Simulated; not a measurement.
YbN (2 atoms in the cell, total charge +10), run with an electronic-structure code.

```
crystal:
  lattice:
    - [0.0, 2.4004714609, 2.4004714609]
    - [2.4004714609, 0.0, 2.4004714609]
    - [2.4004714609, 2.4004714609, 0.0]
  atoms:
    - { symbol: Yb, position: [0.0, 0.0, 0.0] }
    - { symbol: "N", position: [0.5, 0.5, 0.5] }
kpoints:
  mp_grid: { grid: [14, 14, 14] }
  band_path:
    path:
      - [0.0, 0.0, 0.0]
      - [0.5, 0.0, 0.5]
      - [0.625, 0.25, 0.625]
      - [0.375, 0.375, 0.75]
      - [0.0, 0.0, 0.0]
      - [0.5, 0.5, 0.5]
      - [0.5, 0.25, 0.75]
      - [0.5, 0.0, 0.5]
    npoints: 8
scf:
  occupations: { method: fermi_dirac, width: 0.08 }
  max_iter: 100
hamiltonian:
  xc: pbe
  pseudopotentials: { kind: all_electron, datasets: crystal }
output:
  forces: true
  stress: true
  eigenvalues: true
  efg: { contact_densities: true }
total_charge: 10
```

Run as:
```bash
dft run input.yaml --threads 1 --pin off --max-ram 2048MiB --backend cpu --events-out ev --progress --plain --runs-dir out
```

What does the convergence history look like?

Not converged after 100 iterations. After 5 sharp jumps up on the way, the residual stalls around 10 from about step 74 on. The input holds a fault, a charge that the system can't hold: total_charge set to 10.

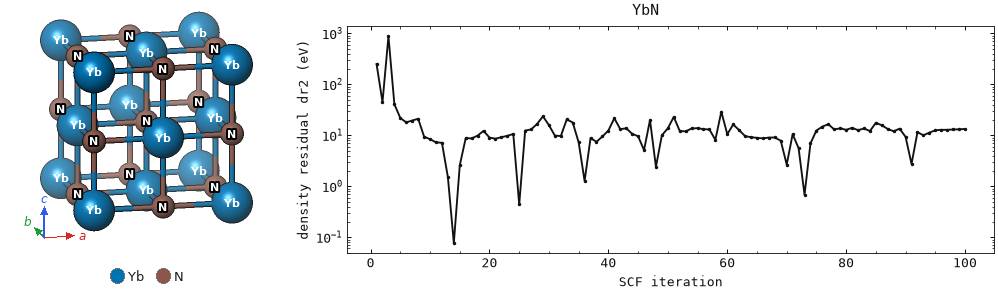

Beside the plot: the structure in its conventional cell.

SCF iterations of a calculation: density residual dr2.

Run time: the run behind this (2 atoms in its input) lasted 49 s of wall time on one thread of Arm Neoverse V2, with a peak memory of 0.45 GiB. The host was shared, so the time is rough. The program was a development build.
